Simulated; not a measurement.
# AlAu in the L11 ordering: electron–phonon coupling and resistivity, part 2 of 5

Each step names its level of theory.

So far. Step 2 (Relaxation): The largest force is now zero by symmetry and the largest stress component 0.038 GPa. Step 3 (Relaxing tightly for phonons): The largest force is now zero by symmetry and the largest stress component 1.1e-4 GPa, small enough for phonons. The relaxed cell has a = 3.162, c = 12.045 Å (conventional setting).

The structure was built from a prototype and need not be the compound's stable phase.

**4. Phonons: q 2×2×2, k 6×6×6**

Level of this step: DFT PBE, scalar-relativistic, plane waves, PAW.

Couplings are defined for a stable lattice alone, so phonons come first.

File input.yaml:

```yaml
crystal:
  lattice:
    - [3.8088469619, 1.5727054072, 1.5727054072]
    - [1.5727054072, 3.8088469619, 1.5727054072]
    - [1.5727054072, 1.5727054072, 3.8088469619]
  atoms:
    - { symbol: Al, position: [0.0, 0.0, 0.0] }
    - { symbol: Au, position: [0.5, 0.5, 0.5] }
kpoints:
  mp_grid: { grid: [6, 6, 6] }
hamiltonian:
  xc: pbe
scf:
  occupations: { method: methfessel_paxton, width: 0.2 }
output:
  eigenvalues: true
phonons:
  method: dfpt
  qmesh: [2, 2, 2]
  temperatures: { t_max: 1000, t_step: 50 }
  qpath:
    path:
      - [[0.0, 0.0, 0.0], [0.5, 0.5, 0.5], [0.79886853, 0.20113147, 0.5]]
      - [[0.5, -0.20113147, 0.20113147], [0.5, 0.0, 0.0], [0.0, 0.0, 0.0], [0.35056573, -0.35056573, 0.0]]
      - [[0.64943427, 0.0, 0.35056573], [0.5, 0.0, 0.5], [0.0, 0.0, 0.0]]
    npoints: 10
```

Launch:

```bash
dft run input.yaml --threads 4 --pin off --max-ram 8192MiB --backend cpu --events-out ev --progress --plain --runs-dir out
```

Numbers of over 12 decimals in the logs are rounded to 6 here.

What it wrote:

```text
[...]
Crystal: 2 atoms, lattice volume = 34.774 Å³
Basis set: ecut = 420 eV, 673 PW (Γ), exchange–correlation on 60×60×60 points (8 copies of the dense FFT grid, shifted against one another)
Bands: 15, of which v1, the nominal top of the filled ones, is band 11 counted from 1 (10 counted from 0)
Symmetry: 12 space group operations
k-points: 32 of 216
[...]
SCF iter   1: F=—  HF=-13687.435874 eV  |F-HF|=—  |Δ(HF+E_count)|=         —  Δρ=3.45e-3  dr2=7.97e-3  ethr=1.77e-3  ⟨swp⟩=4.3  Hψ=2181  notcnv=0
[...]
SCF iter   9: F=-13687.434115 eV  HF=-13687.434115 eV  |F-HF|=9.09e-12  |Δ(HF+E_count)|=  5.46e-12  S|Δr|=    0.00e0  Δρ=2.95e-8  dr2=2.61e-13  ethr=1.00e-12  ⟨swp⟩=5.1  Hψ=1791  notcnv=0
SCF 1 converged in 9 iterations: F = -13687.434115 eV  dr2 = 2.61e-13
[...]
SCF iter   1: F=—  HF=-13687.434115 eV  |F-HF|=—  |Δ(HF+E_count)|=         —  Δρ=1.82e-7  dr2=7.57e-12  ethr=6.97e-9  ⟨swp⟩=3.7  Hψ=3688  notcnv=0
eigensolver tolerance schedule: the retry pair's looser diagonalisation over-reported the residual by 202587.98 of it (diagonalisation noise at 0.84 of the residual, at the tolerance the schedule requests for it); recorded, not acted on — ethr = c·dr2/N_el stays at c = 1.0e-1
[...]
SCF iter   2: F=-13687.434115 eV  HF=-13687.434115 eV  |F-HF|=1.82e-12  |Δ(HF+E_count)|=   1.82e-8  S|Δr|=    0.00e0  Δρ=7.94e-8  dr2=1.02e-12  ethr=1.00e-12  ⟨swp⟩=5.8  Hψ=1963  notcnv=0
SCF 2 converged in 2 iterations: F = -13687.434115 eV  dr2 = 1.02e-12
phonons: the bands overlap, so this run is a metal and interpolates without the dipole-dipole term. If the crystal is really an insulator or semiconductor, its LO-TO splitting is missing
NSCF: frozen V_eff on 32 k-points
[...]
DFPT response loops at q = (0, 0, 0) (fractional): preconditioner auto → Kerker (q_TF=auto, 2.528 Å⁻¹) (partly filled bands, converged f_vac=0.000); β = 1.00, the filter's whole step (`scf.mixing.beta` (0.50) is not read by the response loops under this deck's `scf.mixing.preconditioner`; to damp them name `kerker` or `kerker_dos`, under which they read `scf.mixing.beta`, and type it under 1.00, their step now; both keys bind the ground state too); Broyden in place of MSR1
[...]
SCF converged after 9 iterations
Stability not checked: this state was not tested for a lower state beside it, because cold or Methfessel-Paxton smearing, or corrected tetrahedra, fill the levels in a way that the test cannot read (fill_not_monotonic; see scf.lower_state_search)
Free energy (F): -13687.434115 eV
[...]
Internal energy: -13687.433913 eV  (E = F + TS)
E sigma→0 (E₀):  -13687.434065 eV
Entropy (-TS):   -0.000203 eV (-0.101 meV/atom)
Fermi energy:    13.728711 eV
[...]
--- Band table (eV; the first three rows and the last of 32) ---
  k-point 0: bands = [... 7 lower, 9.0638, 9.6227, 9.6227, 12.9401, 16.9096, 22.3890, 22.3890, 25.6717]
  k-point 1: bands = [... 7 lower, 9.0884, 9.3628, 9.5586, 13.7349, 17.4476, 19.3098, 21.7721, 23.3015]
  k-point 2: bands = [... 7 lower, 9.2476, 9.2483, 10.2567, 14.0130, 16.0291, 19.3337, 20.8297, 21.2300]
  k-point 31: bands = [... 7 lower, 9.0267, 9.0267, 9.7374, 9.7374, 22.4279, 23.3509, 23.3509, 23.9734]
--- Phonons (Γ-DFPT): 2 representative perturbations + reference (Σ response iterations 7) ---
  ASR residual: 3.541e-6 → 0.000e0 eV/Å²; symmetrization residual: 2.203e-6 eV/Å²
  ASR residual per site (eV/Å²): 3.54e-6 3.25e-6
  Γ frequencies (cm⁻¹): 0.00 0.00 0.00 141.16 141.16 233.17
--- Phonons (arbitrary-q DFPT): 4 irreducible q on the 2×2×2 mesh ---
  q = [0.0000, 0.0000, 0.0000] (star 1, of the zone-centre solve; hermiticity 1.61e-6, symmetrization 2.88e-12): -0.00 0.00 0.00 141.16 141.16 233.17
  q = [0.0000, 0.0000, -0.5000] (star 3, 4 solved perturbations in 360 linear systems a pass and spin channel, the states on 112 of 216 k-point pairs; hermiticity 3.59e-7, symmetrization 3.35e-13): 59.18 67.73 97.56 159.49 214.84 260.93
[...]
q = [-0.5000, -0.5000, -0.5000] (star 1, 2 solved perturbations on 68 of 216 k-point pairs; hermiticity 2.73e-12, symmetrization 1.50e-12): 49.90 49.90 88.76 152.03 152.03 274.76
  sum rule: each row above includes the acoustic sum rule's correction from the zone centre's row sums; it moved no ω² by more than (0.29 cm⁻¹)²
  mesh force constants: q→R imaginary residual 3.78e-17; ASR residual 3.541e-6 → 0.000e0 eV/Å²; symmetrization residual 2.665e-15 eV/Å²
  interpolated dispersion: 73 rows × 6 modes
  density of states and harmonic sums: on the 24×24×24 q-mesh, interpolated from the force constants of a 2×2×2 supercell (no non-analytic term)
  largest difference from the sums on the solved wave vectors: F 8.76e-2 eV, S 1.20e-4 and C_V 3.23e-5 eV/K
  zero-point energy: 0.049008 eV/cell   skipped modes (ω ≤ 0): 3   left out of the sums: 3.62e-5 of the cell's modes: C_V's classical limit lies that fraction below 3 k_B per atom; for a crystal, a wire or a layer, F and S can be off by more, and a phonons.interpolated_qmesh denser along its periods is the remedy for the sampling
```

Run time: 15 s. Hardware: 4 threads of Arm Neoverse V2, shared host; peak memory 0.53 GiB.

Reading the cycles: dr2 is the Hartree energy of the density residual (eV), the measure of convergence; HF is the Harris–Foulkes estimate of the energy, which meets the free energy F at convergence.

Numbers from this step:

* zero point energy: 0.04901 eV/cell
* share of imaginary modes in the plain interpolation between solved wavevectors: 0
* highest frequency, solved or plainly interpolated: 274.8 cm⁻¹
* Debye temperature (second moment): 284 K

Solved on the 2×2×2 mesh alone; all other wavevectors are interpolated. Phonon branches along the path, in cm⁻¹:

| point | branch 1 | branch 2 | branch 3 | branch 4 | branch 5 | branch 6 |
| --- | --- | --- | --- | --- | --- | --- |
| Γ | 0 | 0 | 0 | 141 | 141 | 233 |
| T | 50 | 50 | 89 | 152 | 152 | 275 |
| H2 | 55 | 58 | 79 | 184 | 206 | 250 |
| jump to H0 | 55 | 58 | 79 | 184 | 206 | 250 |
| L | 59 | 68 | 98 | 160 | 215 | 261 |
| Γ | 0 | 0 | 0 | 141 | 141 | 233 |
| S0 | 53 | 63 | 78 | 188 | 203 | 250 |
| jump to S2 | 53 | 63 | 78 | 188 | 203 | 250 |
| F | 44 | 50 | 58 | 156 | 220 | 244 |
| Γ | 0 | 0 | 0 | 141 | 141 | 233 |

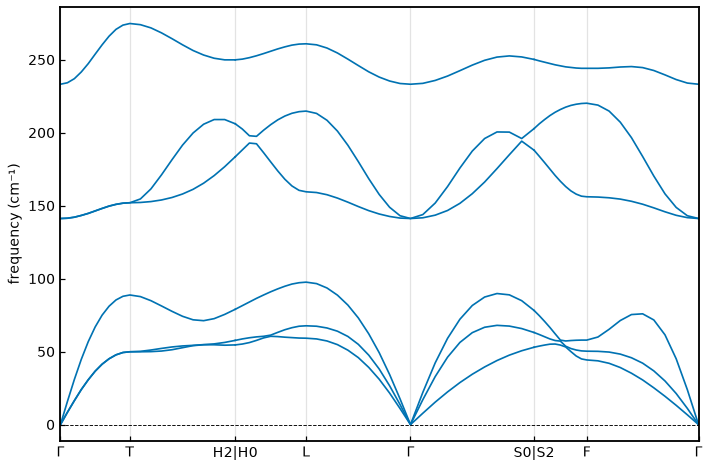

Phonon branches along the path.

Lowest modes at the softest wavevector of the mesh. The modes at q = (0.000, 0.500, 0.500) (shares of kinetic energy by element, %):

```
mode  frequency (cm⁻¹)  Al %  Au %
   1              44.3    10    90
   2              50.3     9    91
   3              57.9     8    92
   4             156.1    90    10
   5             220.2    96     4
   6             244.1    88    12
```

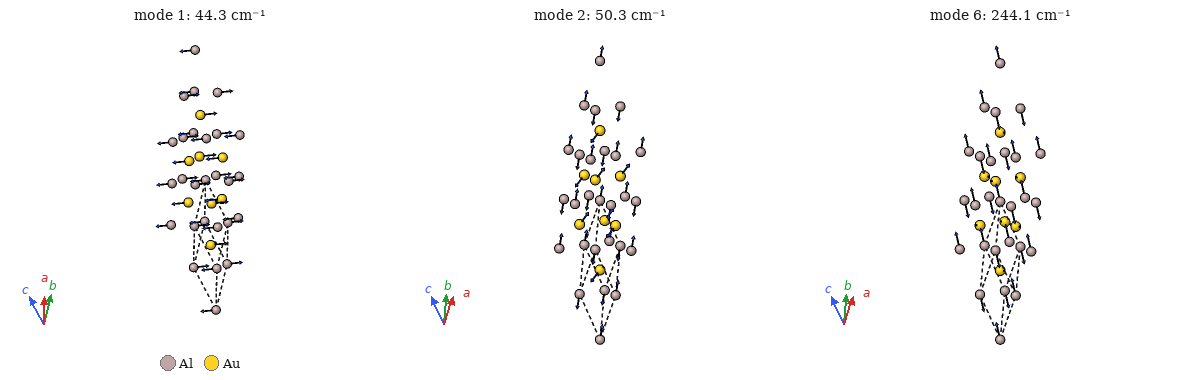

Displacement patterns of modes 1, 2 and 6 at q = (0.000, 0.500, 0.500); arrows are exaggerated. 2×2×2 cells are drawn. The axes are those of the cell as run, not the conventional ones. Some periodic images of atoms are drawn too.

Among the solved wavevectors the lowest mode, translations apart, is 44.3 cm⁻¹, so these are real on this k mesh.

[end of part 2 of 5]

[Logs are printed without paths, hosts, clocks, repeated set-up lines and the standing remarks that a program may print on its own settings, such as how far it seeks lower states.]

[Hosts, paths, dates, database ids (printed as entryN), source tags and the programs' standing remarks are cut or masked in the printed files.]
